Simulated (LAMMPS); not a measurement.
# How amorphous silicon is made in a simulation

72 atoms are held at 3500 K as a melt and then, over the shaded 160 ps, cooled to 300 K at 20 K/ps at fixed volume, with Tersoff's potential (1989) in LAMMPS; the cell has 2.29 g/cm³. The cell is annealed at 800 K afterwards. Dots are single snapshots, and so few atoms make the temperature jump about.

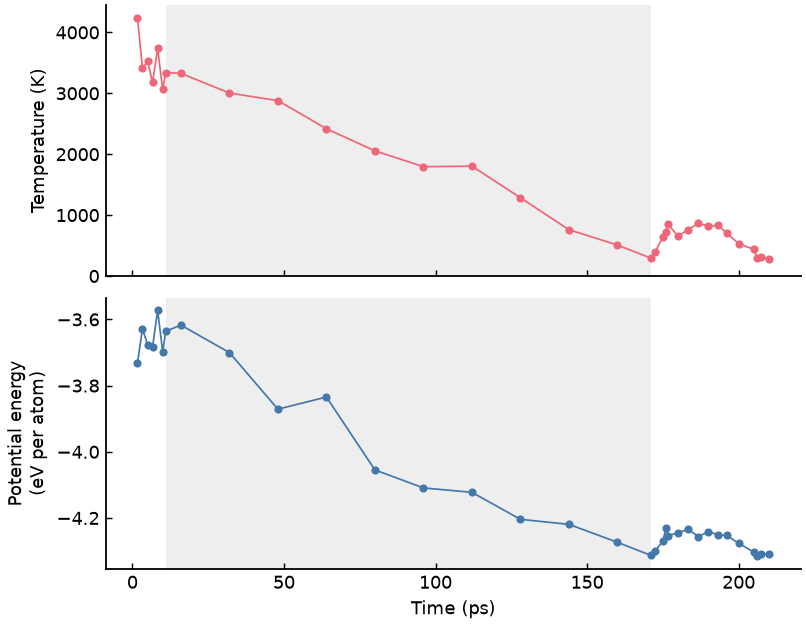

From the melt to the end the potential energy falls by 0.66 eV per atom. Atoms that swing about fixed places lose 3/2 k_B of it for each kelvin, 0.40 eV from the mean 3369 K of the melt to 295 K; the other 0.26 eV goes with the change of structure, and with the wider swings of a melt. 20 K/ps is 2 × 10¹³ K/s, far faster than a real melt is cooled.

The run (LAMMPS, preparing the cell, Si, 72 atoms) took 25 s on 1 thread of Intel Xeon Platinum 8488C (Sapphire Rapids), shared host.
